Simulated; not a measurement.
**The honeycomb SiC monolayer under a gate**

Aim: charge, voltage and capacitance of the honeycomb SiC monolayer in a field-effect set-up.

Calculated with an electronic-structure code; plane-wave DFT, PBE-D3(BJ), built-in PAW, in the first sound run; inputs show where later runs differ.

## 1. The structure

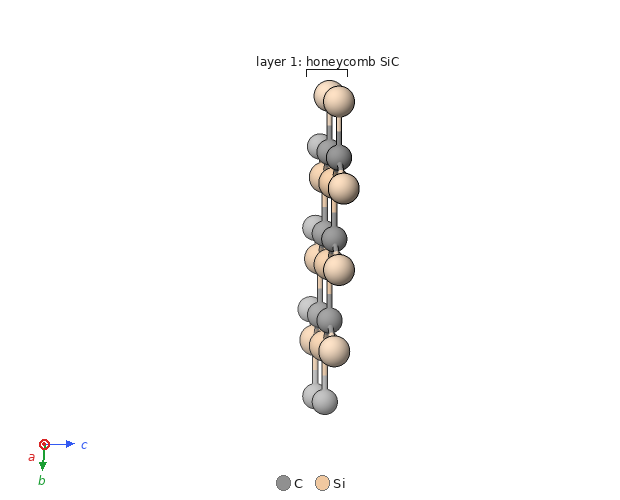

Start, viewed from the side, with the c axis across the page; carbon grey, silicon light orange. 2×3×1 cells are drawn. Some periodic images of atoms are drawn too.

The cell holds 2 atoms: 1 C and 1 Si. Its edges and angles: a = 3.100 Å, b = 3.100 Å, c = 31.000 Å, α = 90.0°, β = 90.0°, γ = 120.0°. Vacuum lies along c.

## 2. Relaxing the slab

The starting cell is a guess, so the in-plane lattice and the atoms are relaxed first, with the slab cut off from its images along the normal.

File input.yaml:

```yaml
crystal:
  lattice:
    - [3.1, 0.0, 0.0]
    - [-1.55, 2.6846787517, 0.0]
    - [0.0, 0.0, 31.0]
  atoms:
    - { symbol: C, position: [0.6666666667, 0.3333333333, 0.5] }
    - { symbol: Si, position: [0.3333333333, 0.6666666667, 0.5] }
  periodic: [true, true, false]
kpoints:
  mp_grid: { grid: [12, 12, 1] }
hamiltonian:
  xc: pbe
  dispersion: d3bj
scf:
  occupations: { method: fermi_dirac, width: 0.05 }
  convergence: { dr2_threshold: 1.0e-09 }
relax:
  f_tol: 0.004
  max_steps: 90
  cell: {}
output:
  write_potential: true
  write_density: true
  volumetric_format: npy
```

Run with:

```bash
$ dft run input.yaml --threads 4 --pin off --max-ram 8192MiB --backend cpu --events-out ev --progress --plain --runs-dir out
```

Numbers of over 12 decimals in the logs are rounded to 6 here.

The log of the run:

```text
Warning: relax.cell: scf.convergence.dr2_threshold = 1e-9 eV is looser than the 2e-10 eV advised for a relaxation that steers and ends on the stress (1e-10 eV for each atom of the cell: 2). What an SCF threshold leaves in a stress goes as its square root, and in the free energy as the threshold itself, and one threshold admits the most on a small cell: [figures from the program's tests cut] Set scf.convergence.dr2_threshold to 2e-10 eV or tighter. The threshold is an SCF's pass mark: one that does not reach it within its budget of iterations ends unconverged, or closes short of it on a stop that the run arms, and scf.convergence.dr2_threshold's page says what that costs each kind of run
Engine: dft, aarch64-unknown-linux-gnu
Pseudopotentials: kind: paw
Pseudopotential: C, paw, valence charge 4, recommended cutoff 420 eV (normal), C.paw
Pseudopotential: Si, paw, valence charge 4, recommended cutoff 420 eV (normal), Si.paw
Functional definition: PBE
  parameter kappa = 0.804
  parameter beta = 0.066725
  exchange = pbe_x(kappa = kappa, mu = beta*pi^2/3)
  correlation = pbe_c(beta = beta)
Crystal: 2 atoms, lattice volume = 257.998 Å³
Basis set: ecut = 420 eV, 4999 PW (Γ), exchange–correlation on 48×48×432 points (8 copies of the dense FFT grid, shifted against one another)
Bands: 8, of which v1, the nominal top of the filled ones, is band 4 counted from 1 (3 counted from 0)
Symmetry: 12 space group operations
Space group: P-6m2 (ITA 187), of the structure as read, at distance tolerance 6.4e-5 Å
k-points: 19 of 144 (time reversal used)
Non-local potential: C, projectors of the file, l = 0: 2, l = 1: 2, l = 2: 1
Non-local potential: Si, projectors of the file, l = 0: 2, l = 1: 2, l = 2: 2
PAW form: soft (Blöchl's): semilocal exchange-correlation on the pseudo side does not see the compensation charge
PAW one-centre angular grid: C, 110 points (default); XC on 64 Gauss nodes
PAW one-centre angular grid: Si, 110 points (default); XC on 64 Gauss nodes
Initial density: superposition of atomic densities (neutral atoms: chi_scale 0, normalization atom), corrected by the library's trained network
Initial wavefunctions: pseudopotential atomic-orbital guess
Functional: x = pbe(κ = 0.804, μ = 0.219515), c = pbe(β = 0.066725)
SCF iter   1: F=—  HF=-886.394463 eV  |F-HF|=—  |Δ(HF+E_count)|=         —  Δρ=9.68e-4  dr2=2.40e-3  ethr=1.77e-3  ⟨swp⟩=9.9  Hψ=1910  notcnv=0
preconditioner: auto → none  [insulator: Δε(μ)=2.531 eV  Ē_g=11.337 eV  σ=0.050 eV  W_gap=1.00  n_scr=14 (ndim 8)  ℏωp=6.5 eV  f_vac=0.833  D(μ)=0.00/eV (n_scr^D=0)  ε∞_Penn≈1.3]
SCF iter   2: F=—  HF=-886.395308 eV  |F-HF|=—  |Δ(HF+E_count)|=   8.46e-4  Δρ=4.47e-4  dr2=5.79e-4  ethr=3.00e-5  ⟨swp⟩=3.2  Hψ=503  notcnv=0
SCF iter   3: F=—  HF=-886.395815 eV  |F-HF|=—  |Δ(HF+E_count)|=   5.06e-4  Δρ=3.23e-4  dr2=3.10e-4  ethr=7.24e-6  ⟨swp⟩=2.4  Hψ=305  notcnv=0
SCF iter   4: F=—  HF=-886.395792 eV  |F-HF|=—  |Δ(HF+E_count)|=   2.30e-5  Δρ=6.49e-5  dr2=7.90e-6  ethr=3.87e-6  ⟨swp⟩=3.4  Hψ=333  notcnv=0
SCF iter   5: F=—  HF=-886.395839 eV  |F-HF|=—  |Δ(HF+E_count)|=   4.71e-5  Δρ=1.63e-5  dr2=5.44e-7  ethr=9.87e-8  ⟨swp⟩=2.5  Hψ=287  notcnv=0
SCF iter   6: F=—  HF=-886.395859 eV  |F-HF|=—  |Δ(HF+E_count)|=   1.99e-5  Δρ=2.22e-6  dr2=1.38e-8  ethr=6.80e-9  ⟨swp⟩=3.1  Hψ=282  notcnv=0
SCF iter   7: F=—  HF=-886.395859 eV  |F-HF|=—  |Δ(HF+E_count)|=   1.49e-8  Δρ=5.38e-7  dr2=1.09e-9  ethr=1.72e-10  ⟨swp⟩=3.0  Hψ=265  notcnv=0
SCF iter   8: F=-886.395859 eV  HF=-886.395859 eV  |F-HF|=1.61e-11  |Δ(HF+E_count)|=   1.02e-9  Δρ=8.92e-8  dr2=3.17e-11  ethr=1.25e-11  ⟨swp⟩=10.1  Hψ=894  notcnv=0
SCF 1 converged in 8 iterations: F = -886.395859 eV  dr2 = 3.17e-11
  greatest PAW one-centre occupation: 0.651 electrons in one spin orbital (limit 2), on the C atom at site 0 (counted from 0), in its partial waves of l = 0
relax step   1: F+E_penalty+E_count = -886.39585887 eV  Δ(F+E_penalty+E_count) = +0.000e0 eV  max|allowed force component| = 3.701e-16 eV/Å  Δτ_max = 0.0000 Å  P = -0.641 N/m  Ω = 257.998 Å³  fix = [c, alpha, beta]  reactions: c -0.000 N/m  (8 SCF iters, accepted)
Crystal: 2 atoms, lattice volume = 257.340 Å³
Basis set: ecut = 420 eV, 4975 PW (Γ), exchange–correlation on 48×48×432 points (8 copies of the dense FFT grid, shifted against one another)
Initial density: handed on by an earlier stage of this run
Initial wavefunctions: those handed on with the density
iter 1 solved again at ethr=4.09e-6 eV; its pass at ethr=3.10e-3 eV (dr2=3.27e-4 eV) is discarded
SCF iter   1: F=—  HF=-886.396655 eV  |F-HF|=—  |Δ(HF+E_count)|=         —  Δρ=2.92e-4  dr2=3.27e-4  ethr=4.09e-6  ⟨swp⟩=1.6  Hψ=1226  notcnv=0
preconditioner: auto → none  [insulator: Δε(μ)=2.557 eV  Ē_g=11.353 eV  σ=0.050 eV  W_gap=1.00  n_scr=14 (ndim 8)  ℏωp=6.5 eV  f_vac=0.832  D(μ)=0.00/eV (n_scr^D=0)  ε∞_Penn≈1.3]
SCF iter   2: F=—  HF=-886.396568 eV  |F-HF|=—  |Δ(HF+E_count)|=   8.68e-5  Δρ=1.32e-4  dr2=4.56e-5  ethr=4.09e-6  ⟨swp⟩=2.1  Hψ=242  notcnv=0
SCF iter   3: F=—  HF=-886.396585 eV  |F-HF|=—  |Δ(HF+E_count)|=   1.63e-5  Δρ=2.95e-5  dr2=1.62e-6  ethr=5.71e-7  ⟨swp⟩=2.8  Hψ=261  notcnv=0
SCF iter   4: F=—  HF=-886.396586 eV  |F-HF|=—  |Δ(HF+E_count)|=   1.32e-6  Δρ=5.95e-6  dr2=4.37e-8  ethr=2.02e-8  ⟨swp⟩=2.8  Hψ=261  notcnv=0
SCF iter   5: F=—  HF=-886.396605 eV  |F-HF|=—  |Δ(HF+E_count)|=   1.92e-5  Δρ=1.30e-6  dr2=5.63e-9  ethr=5.47e-10  ⟨swp⟩=3.1  Hψ=278  notcnv=0
SCF iter   6: F=-886.396605 eV  HF=-886.396605 eV  |F-HF|=5.25e-11  |Δ(HF+E_count)|=   1.21e-9  Δρ=1.88e-7  dr2=9.53e-11  ethr=1.25e-11  ⟨swp⟩=10.8  Hψ=947  notcnv=0
SCF 2 converged in 6 iterations: F = -886.396605 eV  dr2 = 9.53e-11
  greatest PAW one-centre occupation: 0.652 electrons in one spin orbital (limit 2), on the C atom at site 0 (counted from 0), in its partial waves of l = 0
relax step   2: F+E_penalty+E_count = -886.39660522 eV  Δ(F+E_penalty+E_count) = -7.463e-4 eV  max|allowed force component| = 8.512e-16 eV/Å  Δτ_max = 0.0000 Å  P = -0.352 N/m  Ω = 257.340 Å³  energy of the carried Pulay correction = +8.855e-5 eV  fix = [c, alpha, beta]  reactions: c -0.000 N/m  (6 SCF iters, accepted)
Crystal: 2 atoms, lattice volume = 256.542 Å³
iter 1 solved again at ethr=6.06e-6 eV; its pass at ethr=3.10e-3 eV (dr2=4.85e-4 eV) is discarded
SCF iter   1: F=—  HF=-886.397093 eV  |F-HF|=—  |Δ(HF+E_count)|=         —  Δρ=3.56e-4  dr2=4.84e-4  ethr=6.06e-6  ⟨swp⟩=1.6  Hψ=1233  notcnv=0
preconditioner: auto → none  [insulator: Δε(μ)=2.569 eV  Ē_g=11.374 eV  σ=0.050 eV  W_gap=1.00  n_scr=14 (ndim 8)  ℏωp=6.6 eV  f_vac=0.832  D(μ)=0.00/eV (n_scr^D=0)  ε∞_Penn≈1.3]
SCF iter   2: F=—  HF=-886.396963 eV  |F-HF|=—  |Δ(HF+E_count)|=   1.31e-4  Δρ=1.61e-4  dr2=6.67e-5  ethr=6.05e-6  ⟨swp⟩=2.1  Hψ=247  notcnv=0
SCF iter   3: F=—  HF=-886.396974 eV  |F-HF|=—  |Δ(HF+E_count)|=   1.13e-5  Δρ=3.61e-5  dr2=2.45e-6  ethr=8.34e-7  ⟨swp⟩=2.8  Hψ=266  notcnv=0
SCF iter   4: F=—  HF=-886.396973 eV  |F-HF|=—  |Δ(HF+E_count)|=   1.16e-6  Δρ=7.67e-6  dr2=7.57e-8  ethr=3.06e-8  ⟨swp⟩=2.6  Hψ=258  notcnv=0
SCF iter   5: F=—  HF=-886.396993 eV  |F-HF|=—  |Δ(HF+E_count)|=   2.00e-5  Δρ=1.65e-6  dr2=9.12e-9  ethr=9.46e-10  ⟨swp⟩=3.1  Hψ=275  notcnv=0
SCF iter   6: F=-886.396993 eV  HF=-886.396993 eV  |F-HF|=1.01e-10  |Δ(HF+E_count)|=   1.91e-9  Δρ=2.69e-7  dr2=2.05e-10  ethr=1.25e-11  ⟨swp⟩=9.1  Hψ=1066  notcnv=0
SCF 3 converged in 6 iterations: F = -886.396993 eV  dr2 = 2.05e-10
relax step   3: F+E_penalty+E_count = -886.39699269 eV  Δ(F+E_penalty+E_count) = -3.875e-4 eV  max|allowed force component| = 3.793e-16 eV/Å  Δτ_max = 0.0000 Å  P = +0.005 N/m  Ω = 256.542 Å³  energy of the carried Pulay correction = +1.963e-4 eV  fix = [c, alpha, beta]  reactions: c +0.000 N/m  (6 SCF iters, accepted)
Initial wavefunctions: pseudopotential atomic-orbital guess (no wavefunctions were taken with the density)
iter 1 solved again at ethr=1.72e-6 eV; its pass at ethr=3.10e-3 eV (dr2=1.38e-4 eV) is discarded
SCF iter   1: F=—  HF=-886.396749 eV  |F-HF|=—  |Δ(HF+E_count)|=         —  Δρ=7.43e-6  dr2=2.82e-8  ethr=1.72e-6  ⟨swp⟩=4.6  Hψ=2515  notcnv=0
eigensolver tolerance schedule: the retry pair's looser diagonalisation over-reported the residual by 4881.77 of it (diagonalisation noise at an unbounded share of the residual, at the tolerance the schedule requests for it); recorded, not acted on — ethr = c·dr2/N_el stays at c = 1.0e-1
preconditioner: auto → none  [insulator: Δε(μ)=2.555 eV  Ē_g=11.355 eV  σ=0.050 eV  W_gap=1.00  n_scr=14 (ndim 8)  ℏωp=6.6 eV  f_vac=0.832  D(μ)=0.00/eV (n_scr^D=0)  ε∞_Penn≈1.3]
SCF iter   2: F=—  HF=-886.396803 eV  |F-HF|=—  |Δ(HF+E_count)|=   5.45e-5  Δρ=4.05e-6  dr2=1.45e-8  ethr=3.53e-10  ⟨swp⟩=4.8  Hψ=394  notcnv=0
SCF iter   3: F=—  HF=-886.396803 eV  |F-HF|=—  |Δ(HF+E_count)|=   7.20e-9  Δρ=2.39e-6  dr2=1.83e-9  ethr=1.81e-10  ⟨swp⟩=2.7  Hψ=239  notcnv=0
SCF iter   4: F=-886.396803 eV  HF=-886.396803 eV  |F-HF|=9.54e-11  |Δ(HF+E_count)|=   6.83e-9  Δρ=4.09e-7  dr2=1.48e-10  ethr=1.25e-11  ⟨swp⟩=15.1  Hψ=1370  notcnv=0
SCF 4 converged in 4 iterations: F = -886.396803 eV  dr2 = 1.48e-10
relax step   4: F+E_penalty+E_count = -886.39680343 eV  Δ(F+E_penalty+E_count) = +1.893e-4 eV  max|allowed force component| = 3.886e-16 eV/Å  Δτ_max = 0.0000 Å  P = +0.000 N/m  Ω = 256.542 Å³  fix = [c, alpha, beta]  reactions: c +0.000 N/m  stress off target by 3.51e-4 N/m on what of the cell is left free  SCF on the basis re-selected at this cell (its energy is not comparable with the rows above)  (4 SCF iters)
basis re-selected at this cell: Δ(F+E_penalty+E_count) = +1.893e-4 eV, ΔP = -0.005 N/m vs the last step (what re-selecting the basis moved, of the pressure what is left beyond the Pulay correction that the steps carried, after the strain that the cell walked since its last selection, with what the two solves' SCF thresholds leave and, on support functions, any second-order correction that the steps lacked; it is no m [...]
WARN: The input density's exchange-correlation potential varies sharply where the density is thin. Do not read a vacuum level from v_tot or v_xc, or from such a field of the output density. On a cell that repeats whose density bears no net charge and no dipole along the vacuum's axis use v_es (v_loc + v_h of the components); under efield.dipole_correction with no amplitude use v_es + v_field, which holds any external [...]
SCF converged after 4 iterations
Free energy (F): -886.396803 eV
Harris-Foulkes:  -886.396803 eV  (|F-HF|=9.54e-11)
Internal energy: -886.396803 eV  (E = F + TS)
E sigma→0 (E₀):  -886.396803 eV
Fermi energy:    -3.776952 eV
--- Per-component energies (eV) ---
  E_band       = -85.114726
  E_kinetic    = 131.660880
  E_local      = -5120.934466  (includes V_loc(G=0)·N_el)
  E_nonlocal   = 52.755181
  E_hartree    = 2483.524184
  E_xc         = -103.488037
  E_vxc        = -106.498721  (∫ρ·V_xc dr)
  E_paw        = -612.054510  (= ΣΔE_a)
  E_vpaw       = -9.146202  (= ΣTr[D̂ρ^β])
  E_aug_tail   = 0.000015  (compensation charges beyond the density's cutoff)
  E_ewald      = 2282.383966
  E_disp       = -0.244015  (pairwise vdW)
  E_smearing   = -0.000000  (= −TS)
  E_closure    = -0.000000  (closes the sum)
  Σ components = -886.396803   (vs F -886.396803, Δ=0.00e0)
--- Forces (eV/Å), atoms counted from 1 ---
  atom   1  C      0.00000000     0.00000000     0.00000000
  atom   2  Si     0.00000000    -0.00000000    -0.00000000
  max |Σ_I F_I| component: 2.59e-16 eV/Å
--- 2D stress c σ (N/m, compression-positive) ---
        0.000351       0.000000       0.000000
        0.000000       0.000351      -0.000000
        0.000000      -0.000000       0.000000
  P = ½ c Tr σ = 0.0004 N/m
--- Band table (eV; the first three rows and the last of 19) ---
  k-point 0: bands = ["-18.7339", "-8.8029", "-6.3540", "-6.3540", "-1.9576 (-1.9576°)", "-0.3295 (-0.3308°)", "0.1223", "0.3485"]
  k-point 1: bands = ["-18.6193", "-8.6829", "-6.8551", "-6.4900", "-1.7686 (-1.7686°)", "-0.1975 (-0.1985°)", "0.2750", "0.4890"]
  k-point 2: bands = ["-18.2794", "-8.3266", "-8.0579", "-6.8269", "-1.3290 (-1.3290°)", "0.1738 (0.1732°)", "0.6707", "0.8996"]
  k-point 18: bands = ["-15.1782", "-12.2930", "-10.6938", "-5.0282", "-2.4527", "1.8920", "2.2246", "3.8016"]
  ° read free of the cell's end (the report's vacuum.weakly_bound_levels)
--- Relaxed structure (3 steps of the walk, 3 accepted, 1 SCFs on fresh bases) ---
  F+E_penalty+E_count = -886.39680343 eV   max|allowed force component| = 3.886e-16 eV/Å   (the final SCF, on the basis selected at the relaxed cell)
  cell:  # Å, volume = 256.5417 Å³
    - [3.091240, 0, 0]
    - [-1.545620, 2.677093, 0]
    - [0, 0, 31.0]
  atoms:
    - { symbol: C, position: [0.666667, 0.333333, 0.500000] }
    - { symbol: Si, position: [0.333333, 0.666667, 0.500000] }
```

Elapsed: 5.2 s, on 4 threads of Arm Neoverse V1, shared host; peak memory 0.48 GiB.

Relaxation path:

| step | energy less that of the first step (eV) | largest force component (eV/Å) | volume (Å³) |
| --- | --- | --- | --- |
| 1 | 0.0000 | 0.0000 | 258.00 |
| 2 | -0.0007 | 0.0000 | 257.34 |
| 3 | -0.0011 | 0.0000 | 256.54 |
| 4* | -0.0009 | 0.0000 | 256.54 |

Relaxation steps marked * repeat the geometry before them on a plane-wave basis chosen anew for their cell, so energy and pressure can jump there.

Forces are held to the 12 operations that the run works with; a distortion that breaks them can't arise in this run.

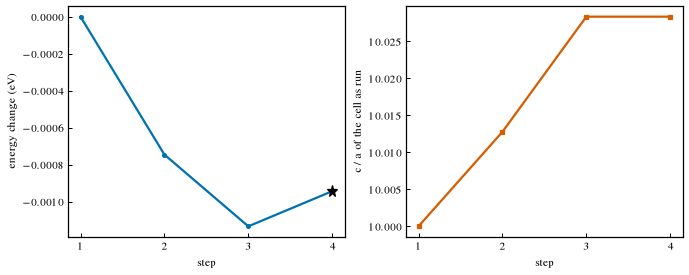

Energy and cell shape along the relaxation. Stars mark steps on a basis chosen anew.

```csv
cell as run,before,after,change
a (Å),3.100,3.091,-0.3 %
b (Å),3.100,3.091,-0.3 %
```

Final coordinates:

```xyz
2
Lattice="3.0912 0.0000 0.0000 -1.5456 2.6771 0.0000 0.0000 0.0000 31.0000" Properties=species:S:1:pos:R:3
C     1.5456    0.8924   15.5000
Si    0.0000    1.7847   15.5000
```

This step gave:

| Property | Result |
| --- | --- |
| gap on the k-mesh | 2.555 eV |

The lattice constant a goes from 3.100 to 3.091 Å.

(Part 1 of 4 ends here.)

[Logs are printed without paths, hosts, clocks, repeated set-up lines and the standing remarks that a program may print on its own settings, such as how far it seeks lower states.]

[Hosts, paths, dates, database ids (printed as entryN), source tags and the programs' standing remarks are cut or masked in the printed files.]

[Maps of the electrostatic potential energy from the program leave out the sawtooth potential of an applied field or a dipole correction, so their vacuum need not be flat; planar profiles and work functions include it.]
